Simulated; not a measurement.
**Molecular dynamics of ZrH₂SF₄ (part 1 of 3)**

- system: ZrH₂SF₄
- method: RHF/def2-SVP

It belongs to a series of runs on one base structure; here: dynamics from the highest image of the converged band.

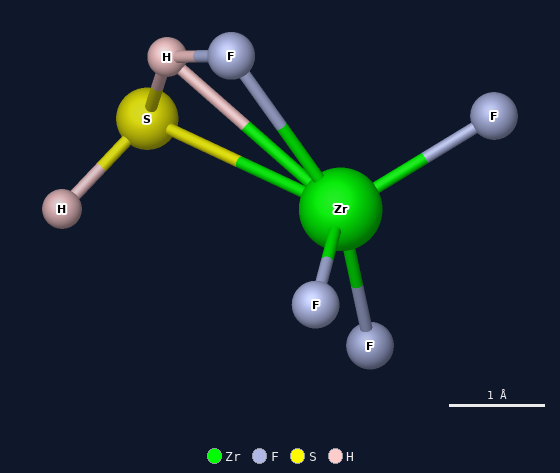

Figure 1. The starting structure (ball-and-stick view, seen at a tilt). Sticks mark near contacts.

Summary:

| quantity | value |
| --- | --- |
| outcome | finished |
| mean temperature over the second half | 1175 K |
| trajectory | 200 steps, 100 fs |
| ensemble | nve |
| temperature in the input | 300.0 K |
| time step | 0.5 fs |
| potential energy (last step) | −22935.2012 eV |
| mean-field energy (last step) | −22935.2012 eV |
| largest force (length of the vector) (last step) | 6.238 eV/Å |
| hardware | 2 threads of Arm Neoverse V1, 24 GiB of memory available, shared host |
| wall time | 5.9 min (CPU time 11 min) |
| peak memory | 0.26 GiB |

Notes:

So short a trajectory is not equilibrated.

The input:
```yaml
crystal:
  periodic: [false, false, false]
  atoms:
    - { symbol: Zr, position_ang: [-0.281852, 0.033269, -0.142114] }
    - { symbol: F, position_ang: [-0.353321, -1.125732, 1.679001] }
    - { symbol: F, position_ang: [1.328883, 0.919535, 0.302223] }
    - { symbol: F, position_ang: [-1.020391, 1.12995, -1.506258] }
    - { symbol: F, position_ang: [-0.075529, -1.566238, -1.13394] }
    - { symbol: S, position_ang: [-2.406309, 0.545054, 1.504389] }
    - { symbol: H, position_ang: [-3.309024, -0.200287, 0.855547] }
    - { symbol: H, position_ang: [-1.351859, -0.608351, 1.945451] }
basis:
  gaussian: { orbitals: def2-SVP }
hamiltonian:
  xc: hf
md:
  timestep: 0.5
  n_steps: 200
  ensemble: nve
  temperature: 300.0
  initial_velocities: maxwell_boltzmann
  seed: 7621
```

Launch command:
```bash
dft run input.yaml --threads 2 --pin off --max-ram 3072MiB --backend cpu --events-out ev --progress --plain --runs-dir out
```

The program's output:
```
Engine: dft, aarch64-unknown-linux-gnu
Functional definition: HF
  exchange = exact_x
  correlation = 0
1183 factors; integrals over basis functions are off by at most 3.5e-4 eV
mean field evaluation 1: about -22928.1502 eV, gradient 5.7e1 eV
mean field evaluation 2: about -22928.2638 eV, gradient 5.8e1 eV
mean field evaluation 4: about -22934.4041 eV, gradient 2.4e0 eV
mean field evaluation 8: about -22934.4597 eV, gradient 9.4e-2 eV
mean field -22934.45970024 eV, -842.8258484486 hartree, gradient 8.8e-5 eV, S^2 0.000000; 0 other end points of the search recorded, 0 dependent functions left out
the calculation of the forces begins
reference -22934.45970024 eV, -842.8258484486 hartree; 33, 33 occupied and 82, 82 virtual orbitals, 1183 factors
md step     0: t =     0.00 fs  T =   300.0 K  F+E_penalty+E_count = -22934.45970024 eV  E_kin = 0.232668 eV  conserved = -22934.22703224 eV  (38 SCF iters)
these checks for a lower state are left out or cut short: starts, cluster_reference, orbital_swaps, neighbouring_geometries, increment
1183 factors; integrals over basis functions are off by at most 3.5e-4 eV
mean field evaluation 16: about -22934.4588 eV, gradient 2.1e-3 eV
mean field -22934.45883582 eV, -842.8258166817 hartree, gradient 1.2e-5 eV, S^2 0.000000; 0 other end points of the search recorded, 0 dependent functions left out
the calculation of the forces begins
reference -22934.45883582 eV, -842.8258166817 hartree; 33, 33 occupied and 82, 82 virtual orbitals, 1183 factors
md step     1: t =     0.50 fs  T =   298.9 K  F+E_penalty+E_count = -22934.45883582 eV  E_kin = 0.231806 eV  conserved = -22934.22702970 eV  (40 SCF iters)
[... from here on the SCF iterations and repeated set-up lines of each step are left out, up to the last step ...]
md step     2: t =     1.00 fs  T =   295.6 K  F+E_penalty+E_count = -22934.45627761 eV  E_kin = 0.229257 eV  conserved = -22934.22702057 eV  (40 SCF iters)
md step     3: t =     1.50 fs  T =   290.3 K  F+E_penalty+E_count = -22934.45217687 eV  E_kin = 0.225171 eV  conserved = -22934.22700625 eV  (39 SCF iters)
md step     4: t =     2.00 fs  T =   283.4 K  F+E_penalty+E_count = -22934.44676384 eV  E_kin = 0.219774 eV  conserved = -22934.22698937 eV  (39 SCF iters)
md step     5: t =     2.50 fs  T =   275.1 K  F+E_penalty+E_count = -22934.44030889 eV  E_kin = 0.213336 eV  conserved = -22934.22697242 eV  (40 SCF iters)
md step     6: t =     3.00 fs  T =   265.8 K  F+E_penalty+E_count = -22934.43308306 eV  E_kin = 0.206126 eV  conserved = -22934.22695749 eV  (40 SCF iters)
md step     7: t =     3.50 fs  T =   255.8 K  F+E_penalty+E_count = -22934.42532492 eV  E_kin = 0.198379 eV  conserved = -22934.22694585 eV  (39 SCF iters)
md step     8: t =     4.00 fs  T =   245.3 K  F+E_penalty+E_count = -22934.41722019 eV  E_kin = 0.190282 eV  conserved = -22934.22693780 eV  (40 SCF iters)
md step     9: t =     4.50 fs  T =   234.6 K  F+E_penalty+E_count = -22934.40889730 eV  E_kin = 0.181965 eV  conserved = -22934.22693268 eV  (40 SCF iters)
md step    10: t =     5.00 fs  T =   223.7 K  F+E_penalty+E_count = -22934.40043825 eV  E_kin = 0.173509 eV  conserved = -22934.22692898 eV  (39 SCF iters)
md step    11: t =     5.50 fs  T =   212.7 K  F+E_penalty+E_count = -22934.39190183 eV  E_kin = 0.164977 eV  conserved = -22934.22692496 eV  (39 SCF iters)
md step    12: t =     6.00 fs  T =   201.7 K  F+E_penalty+E_count = -22934.38335186 eV  E_kin = 0.156433 eV  conserved = -22934.22691914 eV  (39 SCF iters)
md step    13: t =     6.50 fs  T =   190.8 K  F+E_penalty+E_count = -22934.37488218 eV  E_kin = 0.147972 eV  conserved = -22934.22691030 eV  (39 SCF iters)
md step    14: t =     7.00 fs  T =   180.2 K  F+E_penalty+E_count = -22934.36663191 eV  E_kin = 0.139733 eV  conserved = -22934.22689897 eV  (39 SCF iters)
md step    15: t =     7.50 fs  T =   170.1 K  F+E_penalty+E_count = -22934.35878130 eV  E_kin = 0.131895 eV  conserved = -22934.22688615 eV  (39 SCF iters)
md step    16: t =     8.00 fs  T =   160.7 K  F+E_penalty+E_count = -22934.35153166 eV  E_kin = 0.124657 eV  conserved = -22934.22687421 eV  (39 SCF iters)
md step    17: t =     8.50 fs  T =   152.4 K  F+E_penalty+E_count = -22934.34507019 eV  E_kin = 0.118205 eV  conserved = -22934.22686556 eV  (39 SCF iters)
md step    18: t =     9.00 fs  T =   145.3 K  F+E_penalty+E_count = -22934.33953227 eV  E_kin = 0.112670 eV  conserved = -22934.22686207 eV  (39 SCF iters)
md step    19: t =     9.50 fs  T =   139.4 K  F+E_penalty+E_count = -22934.33497285 eV  E_kin = 0.108109 eV  conserved = -22934.22686424 eV  (62 SCF iters)
md step    20: t =    10.00 fs  T =   134.7 K  F+E_penalty+E_count = -22934.33135800 eV  E_kin = 0.104487 eV  conserved = -22934.22687113 eV  (39 SCF iters)
md step    21: t =    10.50 fs  T =   131.1 K  F+E_penalty+E_count = -22934.32857966 eV  E_kin = 0.101699 eV  conserved = -22934.22688050 eV  (39 SCF iters)
md step    22: t =    11.00 fs  T =   128.4 K  F+E_penalty+E_count = -22934.32649058 eV  E_kin = 0.099601 eV  conserved = -22934.22688953 eV  (39 SCF iters)
md step    23: t =    11.50 fs  T =   126.4 K  F+E_penalty+E_count = -22934.32494832 eV  E_kin = 0.098053 eV  conserved = -22934.22689575 eV  (39 SCF iters)
md step    24: t =    12.00 fs  T =   125.0 K  F+E_penalty+E_count = -22934.32385526 eV  E_kin = 0.096958 eV  conserved = -22934.22689741 eV  (39 SCF iters)
md step    25: t =    12.50 fs  T =   124.2 K  F+E_penalty+E_count = -22934.32318443 eV  E_kin = 0.096290 eV  conserved = -22934.22689403 eV  (40 SCF iters)
md step    26: t =    13.00 fs  T =   123.9 K  F+E_penalty+E_count = -22934.32298551 eV  E_kin = 0.096098 eV  conserved = -22934.22688705 eV  (39 SCF iters)
md step    27: t =    13.50 fs  T =   124.4 K  F+E_penalty+E_count = -22934.32336916 eV  E_kin = 0.096491 eV  conserved = -22934.22687783 eV  (39 SCF iters)
md step    28: t =    14.00 fs  T =   125.9 K  F+E_penalty+E_count = -22934.32448054 eV  E_kin = 0.097612 eV  conserved = -22934.22686862 eV  (39 SCF iters)
md step    29: t =    14.50 fs  T =   128.4 K  F+E_penalty+E_count = -22934.32646517 eV  E_kin = 0.099604 eV  conserved = -22934.22686130 eV  (40 SCF iters)
md step    30: t =    15.00 fs  T =   132.3 K  F+E_penalty+E_count = -22934.32943909 eV  E_kin = 0.102582 eV  conserved = -22934.22685719 eV  (39 SCF iters)
md step    31: t =    15.50 fs  T =   137.5 K  F+E_penalty+E_count = -22934.33346895 eV  E_kin = 0.106612 eV  conserved = -22934.22685652 eV  (39 SCF iters)
md step    32: t =    16.00 fs  T =   144.0 K  F+E_penalty+E_count = -22934.33856743 eV  E_kin = 0.111709 eV  conserved = -22934.22685863 eV  (39 SCF iters)
md step    33: t =    16.50 fs  T =   151.9 K  F+E_penalty+E_count = -22934.34470428 eV  E_kin = 0.117842 eV  conserved = -22934.22686196 eV  (39 SCF iters)
md step    34: t =    17.00 fs  T =   161.1 K  F+E_penalty+E_count = -22934.35183121 eV  E_kin = 0.124967 eV  conserved = -22934.22686443 eV  (39 SCF iters)
md step    35: t =    17.50 fs  T =   171.6 K  F+E_penalty+E_count = -22934.35991548 eV  E_kin = 0.133051 eV  conserved = -22934.22686446 eV  (40 SCF iters)
md step    36: t =    18.00 fs  T =   183.2 K  F+E_penalty+E_count = -22934.36897084 eV  E_kin = 0.142111 eV  conserved = -22934.22685954 eV  (39 SCF iters)
md step    37: t =    18.50 fs  T =   196.3 K  F+E_penalty+E_count = -22934.37908439 eV  E_kin = 0.152235 eV  conserved = -22934.22684986 eV  (39 SCF iters)
md step    38: t =    19.00 fs  T =   210.9 K  F+E_penalty+E_count = -22934.39042022 eV  E_kin = 0.163584 eV  conserved = -22934.22683640 eV  (39 SCF iters)
md step    39: t =    19.50 fs  T =   227.4 K  F+E_penalty+E_count = -22934.40320330 eV  E_kin = 0.176381 eV  conserved = -22934.22682231 eV  (39 SCF iters)
md step    40: t =    20.00 fs  T =   246.1 K  F+E_penalty+E_count = -22934.41767726 eV  E_kin = 0.190866 eV  conserved = -22934.22681140 eV  (39 SCF iters)
md step    41: t =    20.50 fs  T =   267.2 K  F+E_penalty+E_count = -22934.43404587 eV  E_kin = 0.207238 eV  conserved = -22934.22680811 eV  (39 SCF iters)
md step    42: t =    21.00 fs  T =   290.9 K  F+E_penalty+E_count = -22934.45240680 eV  E_kin = 0.225590 eV  conserved = -22934.22681669 eV  (39 SCF iters)
md step    43: t =    21.50 fs  T =   317.0 K  F+E_penalty+E_count = -22934.47269116 eV  E_kin = 0.245851 eV  conserved = -22934.22684000 eV  (39 SCF iters)
md step    44: t =    22.00 fs  T =   345.2 K  F+E_penalty+E_count = -22934.49462425 eV  E_kin = 0.267746 eV  conserved = -22934.22687861 eV  (39 SCF iters)
md step    45: t =    22.50 fs  T =   374.9 K  F+E_penalty+E_count = -22934.51772167 eV  E_kin = 0.290792 eV  conserved = -22934.22692981 eV  (39 SCF iters)
md step    46: t =    23.00 fs  T =   405.3 K  F+E_penalty+E_count = -22934.54133600 eV  E_kin = 0.314350 eV  conserved = -22934.22698620 eV  (39 SCF iters)
md step    47: t =    23.50 fs  T =   435.5 K  F+E_penalty+E_count = -22934.56476898 eV  E_kin = 0.337733 eV  conserved = -22934.22703559 eV  (39 SCF iters)
md step    48: t =    24.00 fs  T =   464.7 K  F+E_penalty+E_count = -22934.58745152 eV  E_kin = 0.360389 eV  conserved = -22934.22706231 eV  (39 SCF iters)
md step    49: t =    24.50 fs  T =   492.7 K  F+E_penalty+E_count = -22934.60916712 eV  E_kin = 0.382116 eV  conserved = -22934.22705158 eV  (39 SCF iters)
md step    50: t =    25.00 fs  T =   519.9 K  F+E_penalty+E_count = -22934.63025033 eV  E_kin = 0.403252 eV  conserved = -22934.22699827 eV  (39 SCF iters)
md step    51: t =    25.50 fs  T =   547.6 K  F+E_penalty+E_count = -22934.65164421 eV  E_kin = 0.424731 eV  conserved = -22934.22691317 eV  (64 SCF iters)
md step    52: t =    26.00 fs  T =   577.5 K  F+E_penalty+E_count = -22934.67471323 eV  E_kin = 0.447886 eV  conserved = -22934.22682684 eV  (39 SCF iters)
md step    53: t =    26.50 fs  T =   611.2 K  F+E_penalty+E_count = -22934.70078252 eV  E_kin = 0.474002 eV  conserved = -22934.22678040 eV  (39 SCF iters)
md step    54: t =    27.00 fs  T =   649.5 K  F+E_penalty+E_count = -22934.73053870 eV  E_kin = 0.503732 eV  conserved = -22934.22680712 eV  (39 SCF iters)
md step    55: t =    27.50 fs  T =   691.9 K  F+E_penalty+E_count = -22934.76356047 eV  E_kin = 0.536647 eV  conserved = -22934.22691386 eV  (39 SCF iters)
md step    56: t =    28.00 fs  T =   736.5 K  F+E_penalty+E_count = -22934.79824528 eV  E_kin = 0.571171 eV  conserved = -22934.22707425 eV  (39 SCF iters)
md step    57: t =    28.50 fs  T =   780.1 K  F+E_penalty+E_count = -22934.83222114 eV  E_kin = 0.604981 eV  conserved = -22934.22724011 eV  (39 SCF iters)
md step    58: t =    29.00 fs  T =   819.7 K  F+E_penalty+E_count = -22934.86307923 eV  E_kin = 0.635717 eV  conserved = -22934.22736244 eV  (39 SCF iters)
md step    59: t =    29.50 fs  T =   853.2 K  F+E_penalty+E_count = -22934.88911307 eV  E_kin = 0.661703 eV  conserved = -22934.22741003 eV  (39 SCF iters)
md step    60: t =    30.00 fs  T =   879.9 K  F+E_penalty+E_count = -22934.90981260 eV  E_kin = 0.682405 eV  conserved = -22934.22740758 eV  (39 SCF iters)
md step    61: t =    30.50 fs  T =   900.6 K  F+E_penalty+E_count = -22934.92581368 eV  E_kin = 0.698498 eV  conserved = -22934.22731583 eV  (39 SCF iters)
md step    62: t =    31.00 fs  T =   917.5 K  F+E_penalty+E_count = -22934.93879068 eV  E_kin = 0.711597 eV  conserved = -22934.22719367 eV  (39 SCF iters)
md step    63: t =    31.50 fs  T =   933.2 K  F+E_penalty+E_count = -22934.95086430 eV  E_kin = 0.723791 eV  conserved = -22934.22707358 eV  (39 SCF iters)
md step    64: t =    32.00 fs  T =   950.4 K  F+E_penalty+E_count = -22934.96410916 eV  E_kin = 0.737126 eV  conserved = -22934.22698357 eV  (39 SCF iters)
md step    65: t =    32.50 fs  T =   971.1 K  F+E_penalty+E_count = -22934.98010677 eV  E_kin = 0.753165 eV  conserved = -22934.22694185 eV  (39 SCF iters)
md step    66: t =    33.00 fs  T =   996.3 K  F+E_penalty+E_count = -22934.99964145 eV  E_kin = 0.772685 eV  conserved = -22934.22695647 eV  (40 SCF iters)
md step    67: t =    33.50 fs  T =  1025.8 K  F+E_penalty+E_count = -22935.02256030 eV  E_kin = 0.795535 eV  conserved = -22934.22702552 eV  (39 SCF iters)
md step    68: t =    34.00 fs  T =  1058.2 K  F+E_penalty+E_count = -22935.04779688 eV  E_kin = 0.820659 eV  conserved = -22934.22713786 eV  (39 SCF iters)
md step    69: t =    34.50 fs  T =  1091.2 K  F+E_penalty+E_count = -22935.07354757 eV  E_kin = 0.846273 eV  conserved = -22934.22727467 eV  (39 SCF iters)
md step    70: t =    35.00 fs  T =  1122.0 K  F+E_penalty+E_count = -22935.09758130 eV  E_kin = 0.870172 eV  conserved = -22934.22740903 eV  (40 SCF iters)
md step    71: t =    35.50 fs  T =  1147.8 K  F+E_penalty+E_count = -22935.11766383 eV  E_kin = 0.890152 eV  conserved = -22934.22751133 eV  (40 SCF iters)
md step    72: t =    36.00 fs  T =  1166.2 K  F+E_penalty+E_count = -22935.13203849 eV  E_kin = 0.904485 eV  conserved = -22934.22755316 eV  (40 SCF iters)
md step    73: t =    36.50 fs  T =  1176.4 K  F+E_penalty+E_count = -22935.13987673 eV  E_kin = 0.912360 eV  conserved = -22934.22751722 eV  (40 SCF iters)
md step    74: t =    37.00 fs  T =  1178.7 K  F+E_penalty+E_count = -22935.14155326 eV  E_kin = 0.914146 eV  conserved = -22934.22740684 eV  (39 SCF iters)
md step    75: t =    37.50 fs  T =  1175.1 K  F+E_penalty+E_count = -22935.13859545 eV  E_kin = 0.911343 eV  conserved = -22934.22725254 eV  (40 SCF iters)
md step    76: t =    38.00 fs  T =  1168.3 K  F+E_penalty+E_count = -22935.13326619 eV  E_kin = 0.906116 eV  conserved = -22934.22714986 eV  (39 SCF iters)
md step    77: t =    38.50 fs  T =  1161.2 K  F+E_penalty+E_count = -22935.12761190 eV  E_kin = 0.900546 eV  conserved = -22934.22706628 eV  (40 SCF iters)
md step    78: t =    39.00 fs  T =  1155.1 K  F+E_penalty+E_count = -22935.12291259 eV  E_kin = 0.895836 eV  conserved = -22934.22707672 eV  (39 SCF iters)
md step    79: t =    39.50 fs  T =  1150.0 K  F+E_penalty+E_count = -22935.11903494 eV  E_kin = 0.891861 eV  conserved = -22934.22717380 eV  (39 SCF iters)
md step    80: t =    40.00 fs  T =  1144.0 K  F+E_penalty+E_count = -22935.11457573 eV  E_kin = 0.887260 eV  conserved = -22934.22731528 eV  (39 SCF iters)
md step    81: t =    40.50 fs  T =  1134.7 K  F+E_penalty+E_count = -22935.10747901 eV  E_kin = 0.880033 eV  conserved = -22934.22744569 eV  (39 SCF iters)
md step    82: t =    41.00 fs  T =  1119.6 K  F+E_penalty+E_count = -22935.09586182 eV  E_kin = 0.868342 eV  conserved = -22934.22752001 eV  (39 SCF iters)
md step    83: t =    41.50 fs  T =  1097.5 K  F+E_penalty+E_count = -22935.07869024 eV  E_kin = 0.851172 eV  conserved = -22934.22751833 eV  (39 SCF iters)
md step    84: t =    42.00 fs  T =  1068.4 K  F+E_penalty+E_count = -22935.05608470 eV  E_kin = 0.828637 eV  conserved = -22934.22744786 eV  (67 SCF iters)
md step    85: t =    42.50 fs  T =  1034.0 K  F+E_penalty+E_count = -22935.02922997 eV  E_kin = 0.801898 eV  conserved = -22934.22733194 eV  (40 SCF iters)
md step    86: t =    43.00 fs  T =   996.5 K  F+E_penalty+E_count = -22935.00001830 eV  E_kin = 0.772818 eV  conserved = -22934.22720045 eV  (39 SCF iters)
md step    87: t =    43.50 fs  T =   958.7 K  F+E_penalty+E_count = -22934.97058162 eV  E_kin = 0.743501 eV  conserved = -22934.22708099 eV  (39 SCF iters)
md step    88: t =    44.00 fs  T =   923.0 K  F+E_penalty+E_count = -22934.94284918 eV  E_kin = 0.715854 eV  conserved = -22934.22699553 eV  (38 SCF iters)
md step    89: t =    44.50 fs  T =   891.3 K  F+E_penalty+E_count = -22934.91820545 eV  E_kin = 0.691250 eV  conserved = -22934.22695586 eV  (39 SCF iters)
md step    90: t =    45.00 fs  T =   864.3 K  F+E_penalty+E_count = -22934.89729346 eV  E_kin = 0.670330 eV  conserved = -22934.22696374 eV  (39 SCF iters)
md step    91: t =    45.50 fs  T =   841.9 K  F+E_penalty+E_count = -22934.87997591 eV  E_kin = 0.652961 eV  conserved = -22934.22701539 eV  (40 SCF iters)
md step    92: t =    46.00 fs  T =   823.1 K  F+E_penalty+E_count = -22934.86543826 eV  E_kin = 0.638344 eV  conserved = -22934.22709398 eV  (39 SCF iters)
md step    93: t =    46.50 fs  T =   806.2 K  F+E_penalty+E_count = -22934.85245306 eV  E_kin = 0.625277 eV  conserved = -22934.22717558 eV  (39 SCF iters)
md step    94: t =    47.00 fs  T =   789.8 K  F+E_penalty+E_count = -22934.83976798 eV  E_kin = 0.612537 eV  conserved = -22934.22723079 eV  (39 SCF iters)
md step    95: t =    47.50 fs  T =   772.8 K  F+E_penalty+E_count = -22934.82657545 eV  E_kin = 0.599345 eV  conserved = -22934.22723035 eV  (40 SCF iters)
md step    96: t =    48.00 fs  T =   755.3 K  F+E_penalty+E_count = -22934.81296197 eV  E_kin = 0.585806 eV  conserved = -22934.22715577 eV  (39 SCF iters)
md step    97: t =    48.50 fs  T =   739.0 K  F+E_penalty+E_count = -22934.80017477 eV  E_kin = 0.573163 eV  conserved = -22934.22701198 eV  (39 SCF iters)
md step    98: t =    49.00 fs  T =   726.8 K  F+E_penalty+E_count = -22934.79052367 eV  E_kin = 0.563690 eV  conserved = -22934.22683347 eV  (39 SCF iters)
md step    99: t =    49.50 fs  T =   722.2 K  F+E_penalty+E_count = -22934.78682007 eV  E_kin = 0.560145 eV  conserved = -22934.22667496 eV  (39 SCF iters)
md step   100: t =    50.00 fs  T =   728.3 K  F+E_penalty+E_count = -22934.79148037 eV  E_kin = 0.564875 eV  conserved = -22934.22660489 eV  (39 SCF iters)
md step   101: t =    50.50 fs  T =   746.5 K  F+E_penalty+E_count = -22934.80557785 eV  E_kin = 0.578926 eV  conserved = -22934.22665204 eV  (39 SCF iters)
md step   102: t =    51.00 fs  T =   775.6 K  F+E_penalty+E_count = -22934.82836086 eV  E_kin = 0.601557 eV  conserved = -22934.22680354 eV  (39 SCF iters)
md step   103: t =    51.50 fs  T =   812.9 K  F+E_penalty+E_count = -22934.85744315 eV  E_kin = 0.630436 eV  conserved = -22934.22700721 eV  (39 SCF iters)
md step   104: t =    52.00 fs  T =   854.1 K  F+E_penalty+E_count = -22934.88959889 eV  E_kin = 0.662402 eV  conserved = -22934.22719698 eV  (39 SCF iters)
```
